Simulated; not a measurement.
# Run report: MgTl₂F₄, geometry relaxation

System: MgTl₂F₄ (P4/mmm, 7 atoms in the cell).
Method: DFT PBE, scalar-relativistic, plane waves, PAW, no spin polarisation.

The structure was made by a generator, so it may or may not be a known phase.

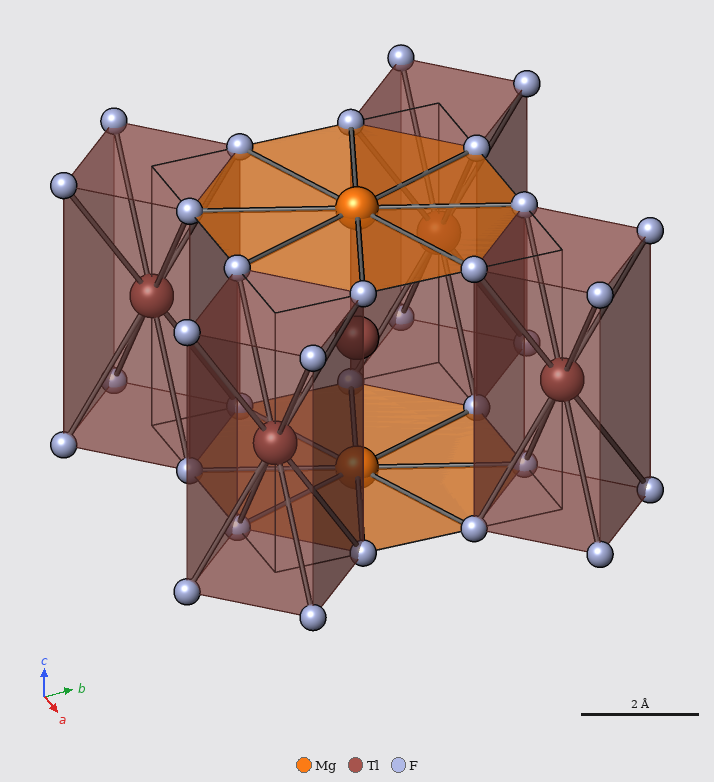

*The structure as given in the input (polyhedral view of the cell of the calculation, seen at an oblique angle; polyhedra are completed across the faces of the cell). An atom can appear more than once, as a periodic image.*

Input
```yaml
crystal:
  lattice:
    - [5.3829199604, 0.0, 0.0]
    - [0.0, 5.3829199604, 0.0]
    - [0.0, 0.0, 5.2008748882]
  atoms:
    - { symbol: Mg, position: [0.5, 0.5, 0.0] }
    - { symbol: Tl, position: [0.5, 0.5, 0.5] }
    - { symbol: Tl, position: [0.0, 0.0, 0.5] }
    - { symbol: F, position: [0.3068147609, 0.0, 0.0] }
    - { symbol: F, position: [0.6931852391, 0.0, 0.0] }
    - { symbol: F, position: [0.0, 0.3068147609, 0.0] }
    - { symbol: F, position: [0.0, 0.6931852391, 0.0] }
basis:
  ecutwfc: 420
kpoints:
  mp_grid: { grid: [4, 4, 4] }
hamiltonian:
  xc: pbe
scf:
  occupations: { method: gaussian, width: 0.1 }
  lower_state_search: "off"
output:
  forces: true
  stress: true
  eigenvalues: true
relax:
  adjacent_minimum: "off"
  f_tol: 0.04
  max_steps: 70
  cell: { stress_tol: 0.4 }
```

Machine: 1 thread of AMD EPYC (Zen 5), 16 GiB of memory available, shared host.

Launched with:
```bash
dft run input.yaml --threads 1 --pin off --max-ram 2560MiB --backend cpu --events-out ev --progress --plain --runs-dir out
```

Log
```
Engine: dft, x86_64-unknown-linux-gnu
Pseudopotentials: kind: paw
Pseudopotential: Mg, paw, valence charge 10, recommended cutoff 420 eV (normal), Mg.paw
Pseudopotential: Tl, paw, valence charge 13, recommended cutoff 420 eV (normal), Tl.paw
Pseudopotential: F, paw, valence charge 7, recommended cutoff 420 eV (normal), F.paw
Functional definition: PBE
  parameter kappa = 0.804
  parameter beta = 0.06672455060314922
  exchange = pbe_x(kappa = kappa, mu = beta*pi^2/3)
  correlation = pbe_c(beta = beta)
Crystal: 7 atoms, lattice volume = 150.700 Å³
Basis set: ecut = 420 eV, 2921 PW (Γ), exchange–correlation on 72×72×72 points (8 copies of the dense FFT grid, shifted against one another)
Bands: 39, of which v1, the nominal top of the filled ones, is band 32 counted from 1 (31 counted from 0)
Symmetry: 16 space group operations
Space group: P4/mmm (ITA 123), of the structure as read, at distance tolerance 5.3e-5 Å
k-points: 18 of 64
Non-local potential: Mg, projectors of the file, l = 0: 3, l = 1: 2, l = 2: 1
Non-local potential: Tl, projectors of the file, l = 0: 2, l = 1: 2, l = 2: 2, l = 3: 1
Non-local potential: F, projectors of the file, l = 0: 2, l = 1: 2, l = 2: 1
PAW form: soft (Blöchl's): semilocal exchange-correlation on the pseudo side does not see the compensation charge
PAW one-centre angular grid: Mg, 110 points (default); XC on 64 Gauss nodes
PAW one-centre angular grid: Tl, 590 points (default); XC on 64 Gauss nodes
PAW one-centre angular grid: F, 110 points (default); XC on 64 Gauss nodes
Initial density: superposition of atomic densities (neutral atoms: chi_scale 0, normalization atom), corrected by the library's trained network
Initial wavefunctions: pseudopotential atomic-orbital guess
Functional: x = pbe(κ = 0.804, μ = 0.2195149727645171), c = pbe(β = 0.06672455060314922)
SCF iter   1: F=—  HF=-28039.598620 eV  |F-HF|=—  |Δ(HF+E_count)|=         —  Δρ=1.67e-2  dr2=5.64e-1  ethr=1.77e-3  ⟨swp⟩=6.5  Hψ=2922  notcnv=0
preconditioner: auto → LDOS  [metal: Δε(μ)=0.042 eV  Ē_g=11.624 eV  σ=0.100 eV  W_gap=0.23  n_scr=30 (ndim 8)  ℏωp=22.6 eV  f_vac=0.079  D(μ)=6.47/eV (n_scr^D=56)  β→1.0]
SCF iter   2: F=—  HF=-28039.516961 eV  |F-HF|=—  |Δ(HF+E_count)|=   8.17e-2  Δρ=1.25e-2  dr2=2.63e-1  ethr=8.82e-4  ⟨swp⟩=2.9  Hψ=1072  notcnv=0  defer=24
SCF iter   3: F=—  HF=-28039.511554 eV  |F-HF|=—  |Δ(HF+E_count)|=   5.41e-3  Δρ=8.65e-4  dr2=1.80e-3  ethr=4.11e-4  ⟨swp⟩=2.0  Hψ=782  notcnv=0  defer=24
SCF iter   4: F=—  HF=-28039.511900 eV  |F-HF|=—  |Δ(HF+E_count)|=   3.46e-4  Δρ=5.31e-4  dr2=4.98e-4  ethr=2.81e-6  ⟨swp⟩=2.1  Hψ=1231  notcnv=0  defer=20
SCF iter   5: F=—  HF=-28039.511886 eV  |F-HF|=—  |Δ(HF+E_count)|=   1.37e-5  Δρ=3.71e-4  dr2=2.21e-4  ethr=7.78e-7  ⟨swp⟩=2.8  Hψ=1232  notcnv=0  defer=20
SCF iter   6: F=—  HF=-28039.511933 eV  |F-HF|=—  |Δ(HF+E_count)|=   4.63e-5  Δρ=2.30e-4  dr2=9.06e-5  ethr=3.46e-7  ⟨swp⟩=2.0  Hψ=936  notcnv=0  defer=20
SCF iter   7: F=—  HF=-28039.512201 eV  |F-HF|=—  |Δ(HF+E_count)|=   2.68e-4  Δρ=7.26e-5  dr2=1.01e-5  ethr=1.42e-7  ⟨swp⟩=2.1  Hψ=1255  notcnv=0  defer=20
SCF iter   8: F=—  HF=-28039.512202 eV  |F-HF|=—  |Δ(HF+E_count)|=   5.58e-7  Δρ=1.18e-5  dr2=1.58e-7  ethr=1.58e-8  ⟨swp⟩=2.0  Hψ=1042  notcnv=0  defer=20
SCF iter   9: F=-28039.512202 eV  HF=-28039.512202 eV  |F-HF|=3.41e-9  |Δ(HF+E_count)|=   2.06e-7  Δρ=2.98e-6  dr2=1.69e-8  ethr=1.56e-10  ⟨swp⟩=9.8  Hψ=3070  notcnv=0
SCF 1 converged in 9 iterations: F = -28039.512202 eV  dr2 = 1.69e-8
  greatest PAW one-centre occupation: 1.000 electrons in one spin orbital (limit 2), on the Mg atom at site 0 (counted from 0), in its partial waves of l = 0
relax step   1: F+E_penalty+E_count = -28039.51220171 eV  Δ(F+E_penalty+E_count) = +0.000e0 eV  max|allowed force component| = 1.021e-2 eV/Å  Δτ_max = 0.0000 Å  P = +0.194 GPa  Ω = 150.700 Å³  (9 SCF iters, dr2 threshold 1.00e-7 eV, accepted)
Initial density: handed on by an earlier stage of this run
Initial wavefunctions: pseudopotential atomic-orbital guess (no wavefunctions were taken with the density)
iter 1 solved again at ethr=1.01e-7 eV; its pass at ethr=3.10e-3 eV (dr2=6.48e-5 eV) is discarded
SCF iter   1: F=—  HF=-28039.511933 eV  |F-HF|=—  |Δ(HF+E_count)|=         —  Δρ=1.61e-5  dr2=2.89e-7  ethr=1.01e-7  ⟨swp⟩=3.2  Hψ=4742  notcnv=0
preconditioner: auto → LDOS  [metal: Δε(μ)=0.029 eV  Ē_g=11.657 eV  σ=0.100 eV  W_gap=0.16  n_scr=30 (ndim 8)  ℏωp=22.6 eV  f_vac=0.086  D(μ)=6.53/eV (n_scr^D=56)  β→1.0]
SCF iter   2: F=—  HF=-28039.512202 eV  |F-HF|=—  |Δ(HF+E_count)|=   2.69e-4  Δρ=1.46e-5  dr2=1.48e-7  ethr=4.52e-10  ⟨swp⟩=2.4  Hψ=1341  notcnv=0
SCF iter   3: F=—  HF=-28039.512202 eV  |F-HF|=—  |Δ(HF+E_count)|=   6.71e-8  Δρ=6.78e-6  dr2=3.99e-8  ethr=2.31e-10  ⟨swp⟩=1.2  Hψ=705  notcnv=0
SCF iter   4: F=—  HF=-28039.512202 eV  |F-HF|=—  |Δ(HF+E_count)|=   1.74e-8  Δρ=3.43e-6  dr2=1.40e-8  ethr=6.23e-11  ⟨swp⟩=1.3  Hψ=707  notcnv=0
SCF iter   5: F=—  HF=-28039.512202 eV  |F-HF|=—  |Δ(HF+E_count)|=   2.25e-9  Δρ=2.07e-6  dr2=5.16e-9  ethr=2.19e-11  ⟨swp⟩=1.0  Hψ=702  notcnv=0
SCF iter   6: F=-28039.512202 eV  HF=-28039.512202 eV  |F-HF|=5.86e-10  |Δ(HF+E_count)|=   1.01e-9  Δρ=9.69e-7  dr2=1.19e-9  ethr=7.00e-12  ⟨swp⟩=3.2  Hψ=1893  notcnv=0
SCF 2 converged in 6 iterations: F = -28039.512202 eV  dr2 = 1.19e-9
relax step   2: F+E_penalty+E_count = -28039.51220171 eV  Δ(F+E_penalty+E_count) = -5.235e-9 eV  max|allowed force component| = 1.019e-2 eV/Å  Δτ_max = 0.0000 Å  P = +0.194 GPa  Ω = 150.700 Å³  stress off target by 1.95e-1 GPa  SCF on the basis re-selected at this cell (its energy is not comparable with the rows above)  (6 SCF iters)
```

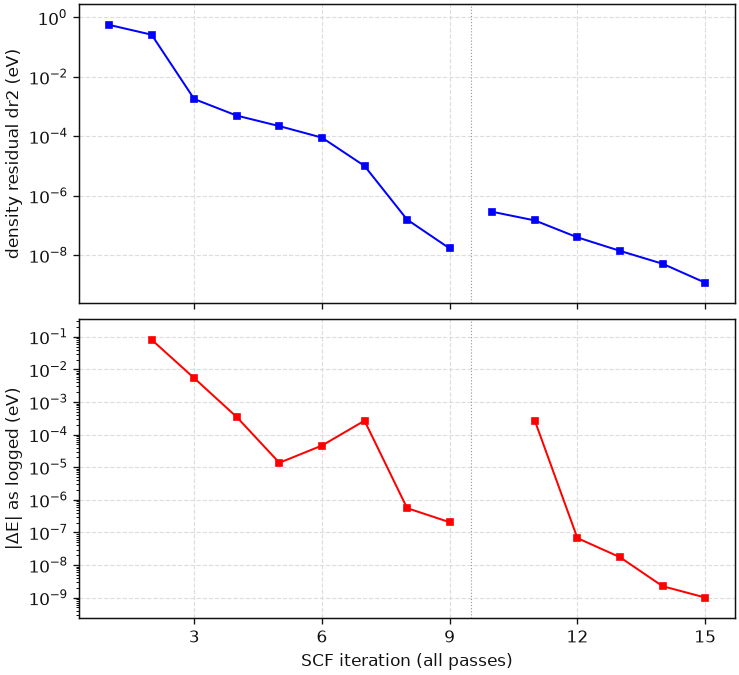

*Convergence of the self-consistent field: density residual dr2 and size of the energy change against the SCF iteration. The dotted lines part the SCF passes of the relaxation: geometry steps, rejected trials and re-solves on a re-selected basis.*

The passes take 9 and 6 iterations.

```
basis re-selected at this cell: Δ(F+E_penalty+E_count) = -5.235e-9 eV, ΔP = +0.000 GPa vs the last step (what re-selecting the basis moved, of the pressure what is left beyond the Pulay correction that the steps carried, after the strain that the cell walked since its last selection, with what the two solves' SCF thresholds leave and, on support functions, any second-order correction that the steps lacked; it is no measure of the basis error at this ecutwfc). This SCF's stress stands 1.95e-1 GPa from its target on what of the cell is left free (relax.cell.stress_tol is 4.00e-1 GPa) and its largest allowed force component is 1.02e-2 eV/Å (relax.f_tol is 4.00e-2 eV/Å): within both
SCF converged after 6 iterations
Free energy (F): -28039.512202 eV
Harris-Foulkes:  -28039.512202 eV  (|F-HF|=5.86e-10)
Internal energy: -28039.479508 eV  (E = F + TS)
E sigma→0 (E₀):  -28039.495855 eV
Entropy (-TS):   -0.032694 eV (-4.671 meV/atom)
Fermi energy:    3.943156 eV
--- Per-component energies (eV) ---
  E_band       = -624.286143
  E_kinetic    = 1553.500329
  E_local      = -6442.792404  (includes V_loc(G=0)·N_el)
  E_nonlocal   = 1025.552441
  E_hartree    = 2397.158546
  E_xc         = -805.334381
  E_vxc        = -724.135466  (∫ρ·V_xc dr)
  E_paw        = -21417.256738  (= ΣΔE_a)
  E_vpaw       = -830.737489  (= ΣTr[D̂ρ^β])
  E_aug_tail   = 0.008128  (compensation charges beyond the density's cutoff)
  E_ewald      = -4350.315429
  E_smearing   = -0.032694  (= −TS)
  E_closure    = -0.000000  (closes the sum)
  Σ components = -28039.512202   (vs F -28039.512202, Δ=0.00e0)
--- Forces (eV/Å), atoms counted from 1 ---
  atom   1  Mg     0.00000000     0.00000000     0.00000000
  atom   2  Tl     0.00000000    -0.00000000     0.00000000
  atom   3  Tl     0.00000000    -0.00000000     0.00000000
  atom   4  F     -0.01019187     0.00000000     0.00000000
  atom   5  F      0.01019187     0.00000000     0.00000000
  atom   6  F      0.00000000    -0.01019187     0.00000000
  atom   7  F      0.00000000     0.01019187     0.00000000
  max |Σ_I F_I| component: 1.73e-18 eV/Å
--- Stress (GPa, compression-positive) ---
        0.194219       0.000000       0.000000
        0.000000       0.194219       0.000000
        0.000000       0.000000       0.194714
  P = ⅓ Tr σ = 0.1944 GPa (1.944 kbar)
--- Band table (eV; the first three rows and the last of 18) ---
  k-point 0: bands = ["-72.0763", "-38.8789", "-38.8124", "-38.8124", "-17.4640", "-16.7140", "-16.2247", "-16.2247", "-8.4936", "-8.3266", "-8.3021", "-8.2859", "-8.2859", "-6.9521", "-6.9424", "-6.7104", "-6.7104", "-6.6791", "-3.1269", "-0.8704", "0.5745", "0.6360", "1.0628", "1.0628", "1.1896", "1.6566", "1.8114", "2.2199", "2.2199", "3.4280", "3.7175", "3.7175", "4.6843", "5.1107", "5.1107", "7.5882", "9.1995", "9.1995", "9.9075"]
  k-point 1: bands = ["-72.0763", "-38.8796", "-38.8124", "-38.8124", "-17.4620", "-16.7136", "-16.2252", "-16.2252", "-8.4711", "-8.3263", "-8.3024", "-8.2865", "-8.2865", "-6.9517", "-6.9449", "-6.7027", "-6.7027", "-6.6750", "-3.1320", "-0.8167", "0.0566", "1.1122", "1.1122", "1.1875", "1.4120", "1.6585", "1.7995", "2.0966", "2.0966", "3.4283", "3.4789", "3.7293", "3.7293", "5.1721", "5.1721", "9.3612", "9.3840", "9.3840", "9.6282"]
  k-point 2: bands = ["-72.0762", "-38.8803", "-38.8124", "-38.8124", "-17.4599", "-16.7132", "-16.2257", "-16.2257", "-8.4486", "-8.3261", "-8.3028", "-8.2871", "-8.2871", "-6.9514", "-6.9475", "-6.6949", "-6.6949", "-6.6709", "-3.1432", "-0.5309", "-0.3694", "1.1697", "1.1697", "1.1857", "1.6610", "1.7865", "1.9712", "1.9712", "2.0687", "2.5209", "3.4284", "3.7416", "3.7416", "5.2257", "5.2257", "8.8936", "9.6000", "9.6000", "10.6346"]
  k-point 17: bands = ["-72.0762", "-38.8803", "-38.8125", "-38.8125", "-17.0716", "-17.0716", "-16.6718", "-15.8104", "-8.4463", "-8.3250", "-8.2897", "-8.2872", "-8.2872", "-6.9883", "-6.9393", "-6.6978", "-6.6978", "-6.6517", "-2.4514", "-1.0464", "-0.2361", "0.6372", "0.6372", "0.9954", "0.9954", "2.1285", "2.4490", "2.4490", "2.5433", "2.6227", "2.6247", "3.5909", "4.4693", "4.5728", "4.5728", "9.0579", "9.7631", "9.7631", "10.4722"]
--- Relaxed structure (1 steps of the walk, 1 accepted, 1 SCFs on fresh bases) ---
  F+E_penalty+E_count = -28039.51220171 eV   max|allowed force component| = 1.019e-2 eV/Å   (the final SCF, on the basis selected at the relaxed cell)
  cell:  # Å, volume = 150.6997 Å³
    - [5.3829199604, 0.0, 0.0]
    - [0.0, 5.3829199604, 0.0]
    - [0.0, 0.0, 5.2008748882]
  atoms:
    - { symbol: Mg, position: [0.49999999999999994, 0.49999999999999994, 0.0] }
    - { symbol: Tl, position: [0.49999999999999994, 0.49999999999999994, 0.49999999999999994] }
    - { symbol: Tl, position: [0.0, 0.0, 0.49999999999999994] }
    - { symbol: F, position: [0.3068147609, 0.0, 0.0] }
    - { symbol: F, position: [0.6931852390999999, 0.0, 0.0] }
    - { symbol: F, position: [0.0, 0.3068147609, 0.0] }
    - { symbol: F, position: [0.0, 0.6931852390999999, 0.0] }
```

Trajectory as extended XYZ (Å, eV, eV/Å), 2 frames, from step=1 to step=2
```
7
Lattice="5.3829 0.0000 0.0000 0.0000 5.3829 0.0000 0.0000 0.0000 5.2009" Properties=species:S:1:pos:R:3:forces:R:3 step=1 energy=-28039.51220 pressure_GPa=0.19
Mg    2.6915    2.6915    0.0000    0.0000   0.0000   0.0000
Tl    2.6915    2.6915    2.6004    0.0000   0.0000   0.0000
Tl    0.0000    0.0000    2.6004    0.0000   0.0000   0.0000
F     1.6516    0.0000    0.0000   -0.0102   0.0000   0.0000
F     3.7314    0.0000    0.0000    0.0102   0.0000   0.0000
F     0.0000    1.6516    0.0000    0.0000  -0.0102   0.0000
F     0.0000    3.7314    0.0000    0.0000   0.0102   0.0000
7
Lattice="5.3829 0.0000 0.0000 0.0000 5.3829 0.0000 0.0000 0.0000 5.2009" Properties=species:S:1:pos:R:3:forces:R:3 step=2 energy=-28039.51220 pressure_GPa=0.19
Mg    2.6915    2.6915    0.0000    0.0000   0.0000   0.0000
Tl    2.6915    2.6915    2.6004    0.0000   0.0000   0.0000
Tl    0.0000    0.0000    2.6004    0.0000   0.0000   0.0000
F     1.6516    0.0000    0.0000   -0.0102   0.0000   0.0000
F     3.7314    0.0000    0.0000    0.0102   0.0000   0.0000
F     0.0000    1.6516    0.0000    0.0000  -0.0102   0.0000
F     0.0000    3.7314    0.0000    0.0000   0.0102   0.0000
```

Key numbers

- outcome: converged
- space group (tolerance 0.01 Å): P4/mmm (123)
- electrons treated: 64
- free energy: −28039.5122 eV
- Fermi energy: 3.943 eV
- gap on the k-point mesh: none (metallic)
- pressure: 0.19 GPa
- final volume: 150.70 Å³
- largest force (length of the vector) at the end: 0.010 eV/Å
- final cell: a = 5.383 Å, b = 5.383 Å, c = 5.201 Å, α = 90.00°, β = 90.00°, γ = 90.00°
- wall time: 4 s
- peak memory: 0.49 GiB

Spin–orbit coupling is left out, which matters for Tl.
